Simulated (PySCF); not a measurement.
# GeH8O2Si2 (SMILES O[Si](O)([SiH3])[GeH3]): what the fields show

Input file:

```
{"job": {"kind": "nmr", "xc": "PBE0", "basis": "pcSseg-1"}, "charge": 0, "multiplicity": 1}
Si    -0.221436    -0.393614    -0.102745
Si     1.386323    -0.640790     1.534948
Ge    -0.642494     1.689027    -1.081322
O      0.073205    -1.220946    -1.486746
O     -1.543780    -0.987454     0.655269
H      2.673399    -0.070520     1.116823
H      1.653846    -2.050767     1.852930
H      1.012818     0.014243     2.790006
H      0.563461     2.565452    -1.238776
H     -1.594173     2.575969    -0.323164
H     -1.236374     1.677799    -2.460988
H      0.277378    -2.152835    -1.493737
H     -2.402173    -1.005564     0.237502
```

Command:

```sh
OMP_NUM_THREADS=1 python cluster_run.py task.json out
```

Geometry: GFN2-xTB.

All numbers below come from PBE0/pcSseg-1, SCF density, gas phase, non-relativistic in PySCF.

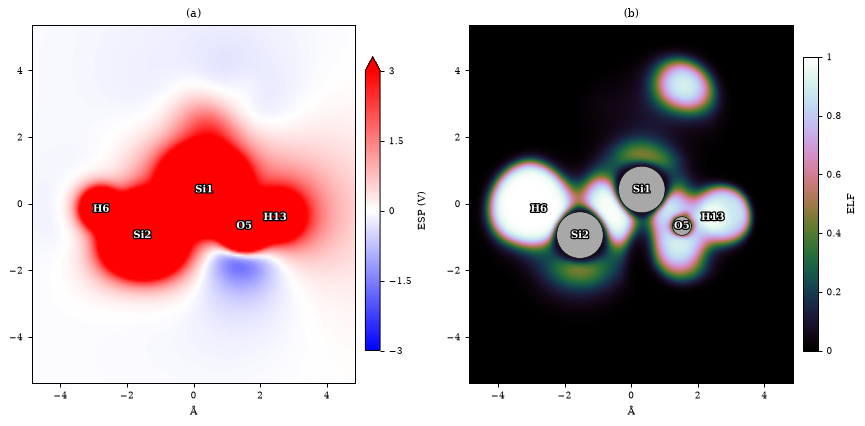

Figure 1. (a) electrostatic potential; (b) electron localisation function on the plane of atoms Si1, Si2 and H6. Grey discs cover the atomic cores in the ELF map.

Read the bonding off the picture.

Answer.
- The section cuts through Si, O and H sites.
- Si–O (1.64 Å): the ELF peaks at about 0.85 between the atoms, as expected for a shared but strongly polarised pair.
- Si–Si (2.31 Å): the ELF peaks at about 1 between the atoms: a covalent bond.
- O–H (0.95 Å): the ELF climbs to about 1 towards the hydrogen, as it does in any bond to H; an ordinary covalent bond to hydrogen.
- Si–H (1.47 Å): the ELF climbs to about 1 towards the hydrogen.
- The ELF also peaks beside O5, away from the bonds: lone-pair regions.
- Outside the dense part of the molecule the potential is most negative (−1.6 V) near O5.

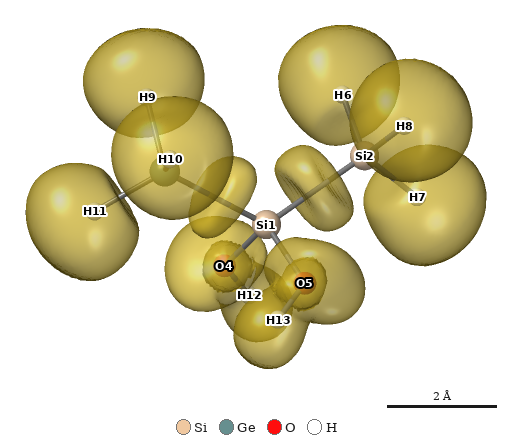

Figure 2. Isosurface of the ELF at 0.75 (yellow), seen at an oblique angle. Core shells and regions of very low density are left out.

Where are the electrons localised?

Answer. The surface consists of one region between bonded Ge–Si atoms (shared pairs), one region between bonded Si–Si atoms (shared pairs), six regions around hydrogen nuclei and two joined regions spread over several atoms (H, O), in which their bonds and any lone pairs are merged.

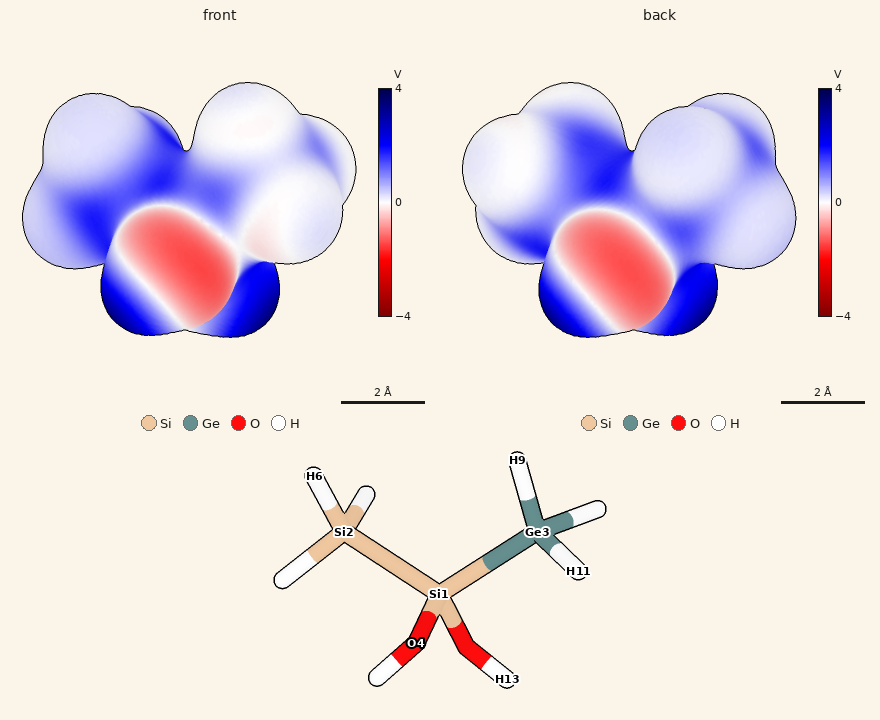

Figure 3. The electrostatic potential painted on the density surface at 0.004 e/bohr³, seen from the front and from behind; red is negative and blue positive. The bare structure is drawn below in the same view.

Which sites attract a positive test charge, and which a negative one?

Answer. A positive charge is drawn to the negative regions and a negative charge to the positive ones. The most negative region (about −1.4 V) lies over O4 and O5, the most positive (about +3.4 V) over H12 and H13.

What dipole moment does the calculation give?

Answer. Its dipole moment is 1.92 D.

The PBE0/pcSseg-1 NMR shielding run behind this (13 atoms in its input) took 49 s of wall time on one thread of Arm Neoverse N1, with a peak memory of 0.82 GiB. The host was shared, so the time is rough.
